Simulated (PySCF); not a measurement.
# Geometry relaxation, with input and output: CH3S (charge +1)

System: CH3S, charge +1.
Method: PBE0-D3(BJ)/def2-SVP geometry optimisation, gas phase (PySCF 2.14.0).

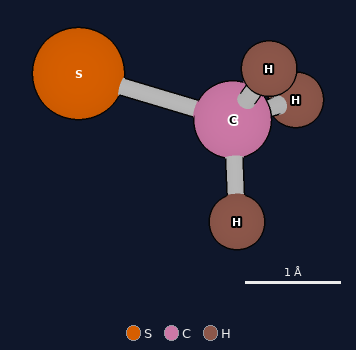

The starting structure (ball-and-stick view, seen at a tilt).

### Input file
```
{"job": {"xc": "PBE0", "basis": "def2-SVP", "d3": "d3bj", "grid": 1, "kind": "geom"}, "charge": 1, "multiplicity": 1}
S      0.042691     0.547079    -0.950995
C     -1.356193    -0.038653    -0.117774
H     -1.301787    -1.126520     0.018420
H     -2.269426     0.188779    -0.683095
H     -1.443580     0.425710     0.873048
```

The first line tells a small driver script what to run in PySCF; the rest is the geometry in Å.

Launched with:
```bash
OMP_NUM_THREADS=1 python <driver script> task.json out
```

### The program's output
```
step   0  E = -437.31643515  max force = 0.041168
step   1  E = -437.32452311  max force = 0.011582
step   2  E = -437.32619497  max force = 0.007253
step   3  E = -437.33175273  max force = 0.053833
step   4  E = -437.33070137  max force = 0.015522
step   5  E = -437.33455315  max force = 0.020414
step   6  E = -437.33606827  max force = 0.015954
step   7  E = -437.33756460  max force = 0.007633
step   8  E = -437.33837319  max force = 0.006950
step   9  E = -437.33871996  max force = 0.001549
step  10  E = -437.33876534  max force = 0.000488
step  11  E = -437.33877155  max force = 0.000106
optimisation converged
```

### Trajectory as extended XYZ (Å, eV, eV/Å), 12 frames, from step=0 to step=11
```
5
Properties=species:S:1:pos:R:3:forces:R:3 step=0 energy=-11899.98633
S     0.0427    0.5471   -0.9510   -0.7052  -0.1054   0.0493
C    -1.3562   -0.0386   -0.1178    2.1169  -0.3207   1.1349
H    -1.3018   -1.1265    0.0184   -0.2617  -0.5402  -0.6068
H    -2.2694    0.1888   -0.6831   -0.7826   0.2553  -0.6610
H    -1.4436    0.4257    0.8730   -0.3675   0.7110   0.0835
5
Properties=species:S:1:pos:R:3:forces:R:3 step=1 energy=-11900.20641
S    -0.1228    0.6142   -1.1019   -0.5956  -0.1823   0.2393
C    -1.2653   -0.0724   -0.0356    0.5797   0.0778  -0.1099
H    -1.2740   -1.1805   -0.0226   -0.0355   0.0190   0.1265
H    -2.2387    0.1422   -0.6008    0.0609   0.1793  -0.3395
H    -1.4279    0.4928    0.9012   -0.0095  -0.0938   0.0835
5
Properties=species:S:1:pos:R:3:forces:R:3 step=2 energy=-11900.25191
S    -0.1664    0.6141   -1.1125   -0.3034   0.0032  -0.0566
C    -1.2530   -0.0783   -0.0230    0.3729  -0.1304   0.2937
H    -1.2804   -1.1856   -0.0063   -0.0548   0.0282   0.1067
H    -2.1991    0.1619   -0.6317    0.0208   0.2034  -0.3729
H    -1.4299    0.4841    0.9136   -0.0354  -0.1044   0.0291
5
Properties=species:S:1:pos:R:3:forces:R:3 step=3 energy=-11900.40314
S    -0.4424    0.6208   -1.1832    1.4195   1.0104  -1.6642
C    -1.1554   -0.1178    0.0626   -0.3825  -1.4010   2.7682
H    -1.3519   -1.2040    0.0721    0.2229  -0.1093   0.0416
H    -1.8997    0.2630   -0.7768   -1.4801   0.5128  -1.1807
H    -1.4793    0.4343    0.9655    0.2202  -0.0129   0.0351
5
Properties=species:S:1:pos:R:3:forces:R:3 step=4 energy=-11900.37453
S    -0.2719    0.6185   -1.1480   -0.2256   0.1617  -0.3413
C    -1.2310   -0.0957    0.0123    0.1883  -0.4022   0.7982
H    -1.2909   -1.1998    0.0490   -0.1113   0.0519  -0.0510
H    -2.1056    0.2207   -0.7262    0.2643   0.1980  -0.2906
H    -1.4294    0.4526    0.9531   -0.1157  -0.0094  -0.1152
5
Properties=species:S:1:pos:R:3:forces:R:3 step=5 energy=-11900.47935
S    -0.3523    0.6222   -1.1729   -0.1758   0.1901  -0.3918
C    -1.2127   -0.1098    0.0411    0.3243  -0.5101   1.0497
H    -1.3028   -1.2108    0.0784   -0.1052   0.0384  -0.1061
H    -2.0239    0.2578   -0.7826    0.0725   0.2451  -0.4086
H    -1.4371    0.4368    0.9763   -0.1158   0.0365  -0.1432
5
Properties=species:S:1:pos:R:3:forces:R:3 step=6 energy=-11900.52057
S    -0.4326    0.6320   -1.2049    0.3019   0.0582  -0.0622
C    -1.1573   -0.1300    0.0866    0.0879  -0.3648   0.6667
H    -1.3458   -1.2179    0.0748    0.2205  -0.0444   0.1029
H    -1.9101    0.2743   -0.7917   -0.8204   0.3745  -0.8156
H    -1.4829    0.4378    0.9754    0.2100  -0.0235   0.1082
5
Properties=species:S:1:pos:R:3:forces:R:3 step=7 energy=-11900.56129
S    -0.4153    0.6278   -1.1963   -0.1607  -0.0160   0.0046
C    -1.1860   -0.1280    0.0786    0.3583  -0.2077   0.3809
H    -1.3144   -1.2245    0.0881   -0.0206   0.0075   0.0019
H    -1.9596    0.2863   -0.8193   -0.1473   0.2063  -0.3925
H    -1.4535    0.4348    0.9890   -0.0297   0.0099   0.0050
5
Properties=species:S:1:pos:R:3:forces:R:3 step=8 energy=-11900.58329
S    -0.4486    0.6265   -1.2023   -0.0124  -0.0027   0.0061
C    -1.1795   -0.1365    0.0946    0.3574  -0.0837   0.1721
H    -1.3066   -1.2327    0.1007   -0.0645  -0.0067   0.0109
H    -1.9462    0.3081   -0.8546   -0.2128   0.0942  -0.2039
H    -1.4479    0.4309    1.0017   -0.0678  -0.0011   0.0148
5
Properties=species:S:1:pos:R:3:forces:R:3 step=9 energy=-11900.59273
S    -0.4686    0.6271   -1.2105   -0.0035  -0.0440   0.0797
C    -1.1565   -0.1429    0.1092    0.0101   0.0371  -0.0584
H    -1.3078   -1.2365    0.1115    0.0297  -0.0213   0.0253
H    -1.9460    0.3223   -0.8786   -0.0668   0.0349  -0.0748
H    -1.4498    0.4263    1.0086    0.0305  -0.0067   0.0282
5
Properties=species:S:1:pos:R:3:forces:R:3 step=10 energy=-11900.59397
S    -0.4723    0.6248   -1.2092    0.0034  -0.0052   0.0074
C    -1.1577   -0.1436    0.1102    0.0132   0.0046  -0.0003
H    -1.3032   -1.2385    0.1165    0.0008  -0.0017   0.0121
H    -1.9505    0.3280   -0.8897   -0.0199   0.0118  -0.0251
H    -1.4450    0.4256    1.0123    0.0026  -0.0096   0.0059
5
Properties=species:S:1:pos:R:3:forces:R:3 step=11 energy=-11900.59413
S    -0.4741    0.6232   -1.2094    0.0054   0.0013  -0.0039
C    -1.1569   -0.1441    0.1117    0.0034  -0.0019   0.0045
H    -1.3027   -1.2391    0.1202   -0.0024   0.0002   0.0026
H    -1.9512    0.3314   -0.8964   -0.0048   0.0019  -0.0044
H    -1.4439    0.4248    1.0141   -0.0016  -0.0016   0.0012
```

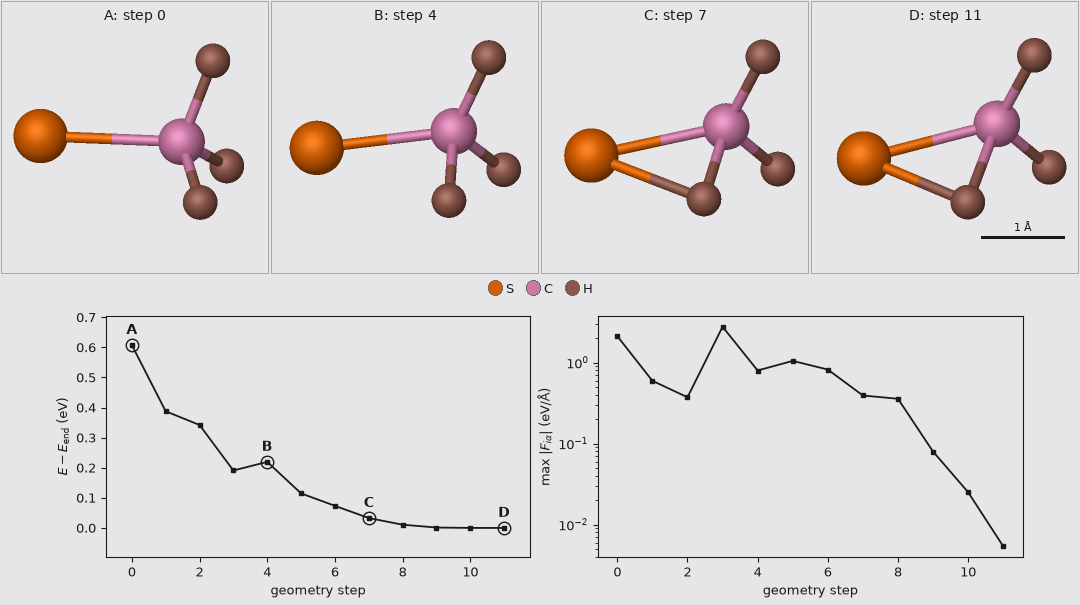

Frames of the relaxation (ball-and-stick view, seen at a tilt) above the curves, on which the letters mark them (steps are counted from 0).

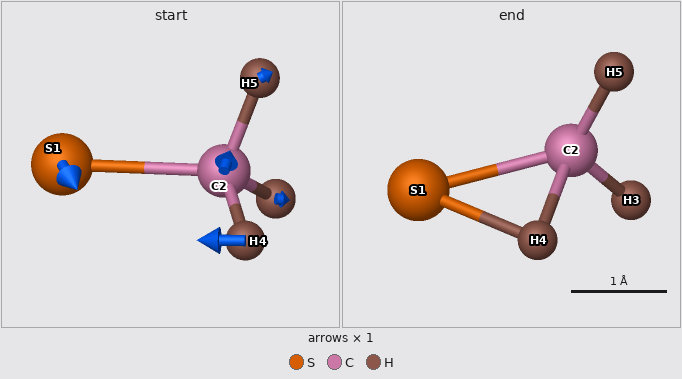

Before (left) and after (right) the relaxation, at one scale (ball-and-stick view, seen at a tilt). The blue arrows give the displacements, at true length. The atom that moves furthest after the best rigid fit is H4 (0.52 Å). By element the largest moves are H 0.52 Å, S 0.44 Å, C 0.31 Å. Among the contacts that change: S1–H4 2.355 → 1.538 Å, C2–H4 1.098 → 1.369 Å, S1–C2 1.730 → 1.673 Å, C2–H3 1.098 → 1.105 Å. New bonds form: S1–H4 (2.36 → 1.54 Å). Among the angles that change: S1–C2–H4 110.8° → 59.7°, S1–C2–H3 110.8° → 121.0°, H3–C2–H5 108.1° → 118.0°. Over 11 geometry steps the energy falls by 0.608 eV. Largest force component: 2.1 eV/Å at the start, 0.0054 eV/Å at the end. (Atoms are counted from 1 in the order of the input.)

### Key numbers

```json
{"quantity": "outcome", "value": "converged"}
{"quantity": "total energy", "value": "−437.338772 hartree"}
{"quantity": "point group", "value": "Cs"}
{"quantity": "hardware", "value": "1 CPU thread, shared host"}
{"quantity": "wall time", "value": "6.6 s"}
{"quantity": "peak memory", "value": "0.43 GiB"}
```
